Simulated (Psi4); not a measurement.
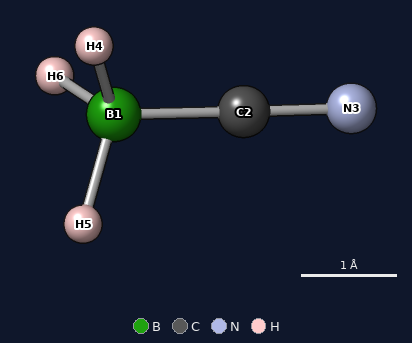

Figure 1. The structure as given in the input (ball-and-stick view, seen at a tilt; atoms are numbered from 1 in the order of the input).

**Run report: CH3BN (charge −1), single-point calculation**

The run: single-point calculation of CH3BN, charge −1. Method and program: ACPF/aug-cc-pVDZ, RHF (Psi4 1.11).

A bond length was changed on purpose from its optimised value.

## Input (job.dat)
```
memory 1.6 GB

molecule molecule1 {
  -1 1
  B     -0.006697    -0.000500    -0.359693
  C      0.012590     0.003010     1.039770
  N      0.037140     0.002160     2.198270
  H      1.148553     0.004410    -0.765413
  H     -0.596467     1.000910    -0.747753
  H     -0.586557    -1.008440    -0.743153
}

set {
  freeze_core true
}

energy_value, wavefunction = energy('acpf/aug-cc-pVDZ', return_wfn=True)
```

Run on 1 thread of Intel Xeon @ 2.50GHz (Skylake/Cascade Lake), 12 GiB of memory available, shared host.

Launched with:
```bash
psi4 -i job.dat -o job.out -n 1
```

## Log
```
Psi4 1.11 release

   => Loading Basis Set <=

    Name: AUG-CC-PVDZ
    Role: ORBITAL
    Keyword: BASIS

         ---------------------------------------------------------
                                   SCF
                              RHF Reference
                        1 Threads,   1525 MiB Core
         ---------------------------------------------------------

  ==> Geometry <==

    Molecular point group: c1
    Full point group: C1

    Geometry (in Angstrom), charge = -1, multiplicity = 1:

       Center              X                  Y                   Z               Mass
    ------------   -----------------  -----------------  -----------------  -----------------
         B           -0.020751504929    -0.001941647090    -1.284509846008    11.009305360000
         C           -0.001464504929     0.001568352910     0.114953153992    12.000000000000
         N            0.023085495071     0.000718352910     1.273453153992    14.003074004430
         H            1.134498495071     0.002968352910    -1.690229846008     1.007825032230
         H           -0.610521504929     0.999468352910    -1.672569846008     1.007825032230
         H           -0.600611504929    -1.009881647090    -1.667969846008     1.007825032230

  Running in c1 symmetry.

  Rotational constants: A =      4.14250  B =      0.32681  C =      0.32680 [cm^-1]
  Rotational constants: A = 124188.89979  B =   9797.45968  C =   9797.26940 [MHz]
  Nuclear repulsion =   53.000780265973667

  Charge       = -1
  Multiplicity = 1
  Electrons    = 22
  Nalpha       = 11
  Nbeta        = 11

  ==> Algorithm <==

  SCF Algorithm Type is PK.
  DIIS enabled.
  MOM disabled.
  Fractional occupation disabled.
  Guess Type is SAD.
  Energy threshold   = 1.00e-08
  Density threshold  = 1.00e-08
  Integral threshold = 1.00e-12

  ==> Primary Basis <==

  Basis Set: AUG-CC-PVDZ
    Blend: AUG-CC-PVDZ
    Number of shells: 42
    Number of basis functions: 96
    Number of Cartesian functions: 102
    Spherical Harmonics?: true
    Max angular momentum: 2

  ==> Integral Setup <==

  Using in-core PK algorithm.
   Calculation information:
      Number of atoms:                   6
      Number of AO shells:              42
      Number of primitives:             96
      Number of atomic orbitals:       102
      Number of basis functions:        96

      Integral cutoff                 1.00e-12
      Number of threads:                 1

  Performing in-core PK
  Using 21682992 doubles for integral storage.
  We computed 408126 shell quartets total.
  Whereas there are 408156 unique shell quartets.

  ==> DiskJK: Disk-Based J/K Matrices <==

    J tasked:                  Yes
    K tasked:                  Yes
    wK tasked:                  No
    Memory [MiB]:             1144
    Schwarz Cutoff:          1E-12

  Minimum eigenvalue in the overlap matrix is 7.1491702064E-05.
  Reciprocal condition number of the overlap matrix is 7.6773703966E-06.
    Using symmetric orthogonalization.

  ==> Pre-Iterations <==

  SCF Guess: Superposition of Atomic Densities via on-the-fly atomic UHF (no occupation information).

   -------------------------
    Irrep   Nso     Nmo
   -------------------------
     A         96      96
   -------------------------
    Total      96      96
   -------------------------

  ==> Iterations <==

                        Total Energy        Delta E     RMS |[F,P]|

   @RHF iter SAD:  -117.62982226763621   -1.17630e+02   0.00000e+00
   @RHF iter   1:  -118.62606685428948   -9.96245e-01   4.51648e-03 ADIIS/DIIS
   @RHF iter   2:  -118.74688794300525   -1.20821e-01   1.90262e-03 ADIIS/DIIS
   @RHF iter   3:  -118.76431655335813   -1.74286e-02   3.94685e-04 ADIIS/DIIS
   @RHF iter   4:  -118.76548023761484   -1.16368e-03   2.41026e-04 ADIIS/DIIS
   @RHF iter   5:  -118.76583936853636   -3.59131e-04   4.30224e-05 DIIS
   @RHF iter   6:  -118.76585574808250   -1.63795e-05   7.88173e-06 DIIS
   @RHF iter   7:  -118.76585641393231   -6.65850e-07   1.51570e-06 DIIS
   @RHF iter   8:  -118.76585643185464   -1.79223e-08   2.45980e-07 DIIS
   @RHF iter   9:  -118.76585643255567   -7.01021e-10   6.92174e-08 DIIS
   @RHF iter  10:  -118.76585643260600   -5.03348e-11   1.25628e-08 DIIS
   @RHF iter  11:  -118.76585643260781   -1.80478e-12   2.46440e-09 DIIS
  Energy and wave function converged.

  ==> Post-Iterations <==

    Orbital Energies [Eh]
    ---------------------

    Doubly Occupied:

       1A    -15.354412     2A    -11.043580     3A     -7.329781
       4A     -1.002826     5A     -0.621722     6A     -0.376514
       7A     -0.314112     8A     -0.309718     9A     -0.309559
      10A     -0.203438    11A     -0.203362

    Virtual:

      12A      0.149460    13A      0.157290    14A      0.157348
      15A      0.172141    16A      0.219670    17A      0.219688
      18A      0.230554    19A      0.286311    20A      0.286376
      21A      0.290895    22A      0.347711    23A      0.348078
      24A      0.348356    25A      0.362706    26A      0.410720
      27A      0.410956    28A      0.431390    29A      0.431448
      30A      0.495072    31A      0.541054    32A      0.542243
      33A      0.542412    34A      0.582651    35A      0.605727
      36A      0.606123    37A      0.631581    38A      0.631960
      39A      0.658726    40A      0.682145    41A      0.729609
      42A      0.740787    43A      0.741175    44A      0.765119
      45A      0.765436    46A      0.784889    47A      0.810325
      48A      0.811457    49A      0.906187    50A      0.908532
      51A      0.919689    52A      0.979658    53A      1.033423
      54A      1.033565    55A      1.053097    56A      1.139597
      57A      1.141590    58A      1.166866    59A      1.210191
      60A      1.210353    61A      1.323744    62A      1.323983
      63A      1.361400    64A      1.392651    65A      1.437589
      66A      1.438313    67A      1.593473    68A      1.593802
      69A      1.785943    70A      1.829345    71A      1.847964
      72A      1.849187    73A      1.910497    74A      1.912069
      75A      1.991486    76A      2.054149    77A      2.069870
      78A      2.070817    79A      2.147284    80A      2.148322
      81A      2.403770    82A      2.413133    83A      2.437250
      84A      2.438196    85A      2.713023    86A      2.714245
      87A      2.732704    88A      2.821382    89A      2.821886
      90A      2.868397    91A      2.870987    92A      3.065968
      93A      3.262495    94A      3.264132    95A      3.673330
      96A      3.806011

    Final Occupation by Irrep:
              A
    DOCC [    11 ]
    NA   [    11 ]
    NB   [    11 ]

  @RHF Final Energy:  -118.76585643260781

   => Energetics <=

    Nuclear Repulsion Energy =             53.0007802659736669
    One-Electron Energy =                -269.3952270367175288
    Two-Electron Energy =                  97.6285903381360498
    Total Energy =                       -118.7658564326078050

Computation Completed

Properties will be evaluated at   0.000000,   0.000000,   0.000000 [a0]

Properties computed using the SCF density matrix

 Multipole Moments:

 ------------------------------------------------------------------------------------
     Multipole            Electronic (a.u.)      Nuclear  (a.u.)        Total (a.u.)
 ------------------------------------------------------------------------------------

 L = 1.  Multiply by 2.5417464519 to convert [e a0] to [Debye]
 Dipole X            :          0.0560463           -0.0521198            0.0039265
 Dipole Y            :          0.0062318           -0.0051298            0.0011019
 Dipole Z            :          3.9436486           -3.4949120            0.4487366
 Magnitude           :                                                    0.4487551

 ------------------------------------------------------------------------------------

	total time  =          3 seconds =       0.05 minutes
 MINTS: Wrapper to libmints.

   Calculation information:
      Number of threads:                 1
      Number of atoms:                   6
      Number of AO shells:              42
      Number of SO shells:              42
      Number of primitives:             96
      Number of atomic orbitals:       102
      Number of basis functions:        96

      Number of irreps:                  1
      Integral cutoff                 1.00e-12
      Number of functions per irrep: [  96 ]

 OEINTS: Overlap, kinetic, potential, dipole, and quadrupole integrals
         stored in file 35.

      Computing two-electron integrals...done
      Computed 10728802 non-zero two-electron integrals.
        Stored in file 33.

        ==> Transform all two-electron integrals <==

	Presorting SO-basis two-electron integrals.
	Sorting File: SO Ints (nn|nn) nbuckets = 1
	Constructing frozen core operators
	Starting first half-transformation.
	Sorting half-transformed integrals.
	First half integral transformation complete.
	Starting second half-transformation.
	Two-electron integral transformation complete.

	total time  =          5 seconds =       0.08 minutes

        **********************************************************
        *                                                        *
        *                   CCSD Integral Sort                   *
        *                                                        *
        **********************************************************

        CC integral sort will use                    611.53 mb

        Number of (ab|cd) temporary files:                2
        Number of (ab|ci) temporary files:                3
        Starting temporary file number:                 270

        Initial sort........done.

        Sort (IJ|KL)........done.
        Sort (IJ|KA) 1/2....done.
        Sort (IJ|KA) 2/2....done.
        Sort (IA|JB)........done.
        Sort (IJ|AB)........done.
        Sort (IA|BC) 1/3....done.
        Sort (IA|BC) 2/3....done.
        Sort (IA|BC) 3/3....done.
        Sort (AB|CD) 1/2....done.
        Sort (AB|CD) 2/2....done.

	total time  =          3 seconds =       0.05 minutes

        *******************************************************
        *                                                     *
        *                        ACPF                         *
        *          Averaged Coupled Pair Functional           *
        *                                                     *
        *                                                     *
        *******************************************************

  ==> Input parameters <==

        Freeze core orbitals?                 yes
        Use frozen natural orbitals?           no
        r_convergence:                  1.000e-07
        e_convergence:                  1.000e-06
        Number of DIIS vectors:                 8
        Number of frozen core orbitals:         3
        Number of active occupied orbitals:     8
        Number of active virtual orbitals:     85
        Number of frozen virtual orbitals:      0

  ==> Memory <==

        available memory =                           1525.88 mb
        minimum memory requirements for QCISD =        10.72 mb
        (T) algorithm:                                  7.41 mb (low-memory)
        memory requirements for QCISD(T) =              7.41 mb

  ==> Define tiling <==

        v(ab,cd) diagrams will be evaluated in   1 blocks.
        v(ab,ci) diagrams will be evaluated in   1 blocks over ov2.
        v(ab,ci) diagrams will be evaluated in   1 blocks over ov.

  Allocate cpu memory (   112.64 mb).....done.
  Initialize cpu memory..................done.

  Begin ACPF iterations

   Iter  DIIS          Energy       d(Energy)          |d(T)|     time
      0   0 1   -0.4136412933   -0.4136412933    0.3488556868        0
      1   1 1   -0.4209044190   -0.0072631257    0.0711492804        0
      2   2 1   -0.4392906101   -0.0183861910    0.0293783264        0
      3   3 1   -0.4416384876   -0.0023478776    0.0136163159        1
      4   4 1   -0.4424145981   -0.0007761105    0.0048517185        0
      5   5 1   -0.4425114641   -0.0000968660    0.0020231739        0
      6   6 1   -0.4425287489   -0.0000172848    0.0005504304        0
      7   7 1   -0.4425300141   -0.0000012652    0.0001711368        1
      8   8 1   -0.4425301213   -0.0000001073    0.0000628910        0
      9   8 2   -0.4425301357   -0.0000000143    0.0000235868        0
     10   8 3   -0.4425301373   -0.0000000016    0.0000101314        1
     11   8 4   -0.4425301376   -0.0000000003    0.0000043610        0
     12   8 5   -0.4425301376   -0.0000000001    0.0000016589        0
     13   8 6   -0.4425301376   -0.0000000000    0.0000006656        0
     14   8 7   -0.4425301376   -0.0000000000    0.0000002385        1
     15   8 8   -0.4425301376   -0.0000000000    0.0000000973        0

  ACPF iterations converged!

  ACPF variational energy:      -0.442530137640
  ACPF transition energy:       -0.442530135815

        OS SCS-MP2 correlation energy:          -0.375028795380
        SS SCS-MP2 correlation energy:          -0.033705765716
        SCS-MP2 correlation energy:             -0.408734561096
      * SCS-MP2 total energy:                 -119.174590993704

        OS MP2 correlation energy:              -0.312523996150
        SS MP2 correlation energy:              -0.101117297147
        MP2 correlation energy:                 -0.413641293297
      * MP2 total energy:                     -119.179497725905

        OS ACPF correlation energy:             -0.354248200335
        SS ACPF correlation energy:             -0.088281935480
        ACPF correlation energy:                -0.442530137640
      * ACPF total energy:                    -119.208386570248

  Total time for ACPF iterations:       2.40 s (user)
                                        1.52 s (system)
                                           4 s (total)

  Time per iteration:                   0.16 s (user)
                                        0.10 s (system)
                                        0.27 s (total)

	total time  =          4 seconds =       0.07 minutes

    Psi4 run time: 0:00:17.14
```

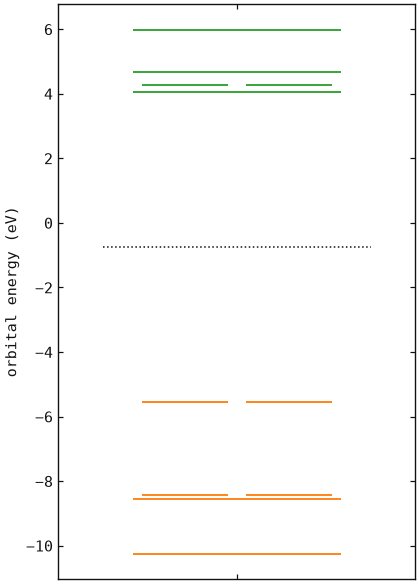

Figure 2. Orbital energies near the frontier; the dotted line parts filled from empty levels, and levels within 0.02 eV of each other stand side by side. Highest filled −5.53 eV, lowest empty 4.07 eV, 9.60 eV apart.

## Results in brief

```json
{"quantity": "outcome", "value": "converged"}
{"quantity": "total energy", "value": "−119.208387 hartree"}
{"quantity": "SCF energy", "value": "−118.765856 hartree"}
{"quantity": "MP2 energy", "value": "−119.179498 hartree"}
{"quantity": "correlation energy", "value": "−0.442530 hartree"}
{"quantity": "basis functions", "value": "96"}
{"quantity": "HOMO", "value": "−5.53 eV"}
{"quantity": "LUMO", "value": "4.07 eV"}
{"quantity": "wall time", "value": "19 s"}
{"quantity": "peak memory", "value": "0.83 GiB"}
```
